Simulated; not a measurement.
```sh
dft run in.yaml --threads 2 --pin off --events-out ev --progress --plain --max-ram 4352MiB
```

```yaml
crystal:
  periodic: [false, false, false]
  atoms:
    - {symbol: Si, position_ang: [-0.152727, 0.027965, -0.068311]}
    - {symbol: Br, position_ang: [1.736216, -0.316278, 0.778958]}
    - {symbol: H, position_ang: [-1.273566, -0.844513, 0.317179]}
    - {symbol: H, position_ang: [-0.309923, 1.132826, -1.027826]}
basis:
  gaussian: {orbitals: def2-TZVPP}
total_charge: 1
hamiltonian: {xc: pbe, dispersion: d4}
```

Describe the molecule in this file.

The species is BrH2Si(+). SMILES: `[SiH2+]Br`. Among its groups: Si–H bond. The point group is C2v. All atoms lie on one plane. Coordination: 1 Si trigonal planar.

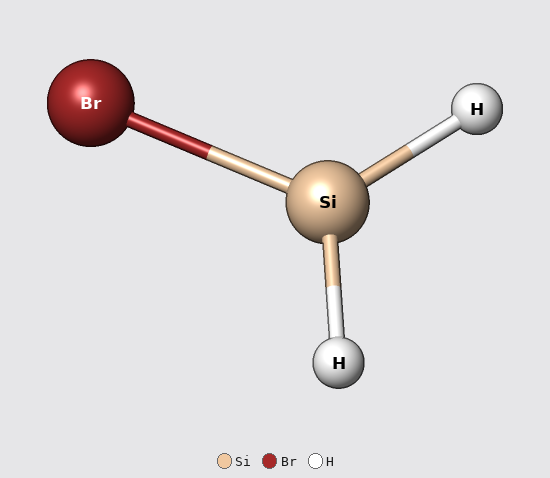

Cost: the PBE-D4/def2-TZVPP run behind this (4 atoms in its input) took 0.65 s of wall time on 2 threads of Intel Xeon Platinum 8488C. The host was shared with other jobs. The program was a development build.
